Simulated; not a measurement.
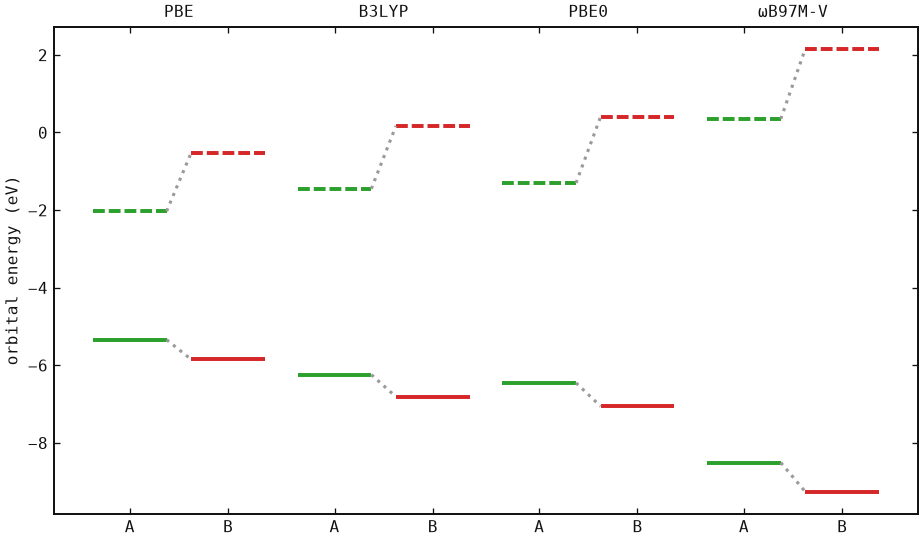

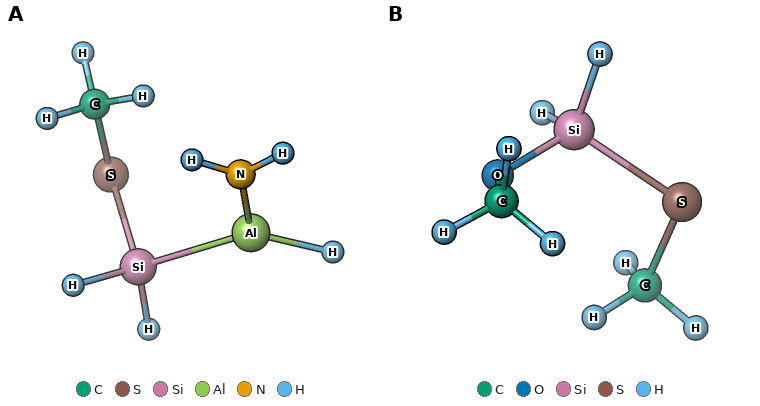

One change: A, CH₈AlNSSi (SMILES CS[SiH2][AlH][NH2]), becomes B, C₂H₈OSSi (SMILES CO[SiH2]SC). AlNH₃ (bound through Al) on Si is replaced by CH₃O (bound through O). HOMO (solid) and LUMO (dashed) computed in def2-TZVPP at PBE0-D4/def2-TZVP geometries, both minima by their frequencies, gas phase. Empty levels above zero depend strongly on the basis.

> What does the change do to HOMO and LUMO?

PBE: the HOMO falls by 0.51 eV, the LUMO rises by 1.51 eV, and the separation goes from 3.31 to 5.33 eV. B3LYP: the HOMO falls by 0.57 eV, the LUMO rises by 1.62 eV, and the separation goes from 4.79 to 6.98 eV. PBE0: the HOMO falls by 0.60 eV, the LUMO rises by 1.71 eV, and the separation goes from 5.16 to 7.47 eV. ωB97M-V: the HOMO falls by 0.75 eV, the LUMO rises by 1.81 eV, and the separation goes from 8.86 to 11.42 eV.

> Do the functionals agree on the effect?

They agree on the direction for both levels; the HOMO shift lies between −0.75 and −0.51 eV and the LUMO shift between 1.51 and 1.81 eV, while the separations themselves differ by up to 6.1 eV between functionals.

Note: one conformer of each flexible molecule.
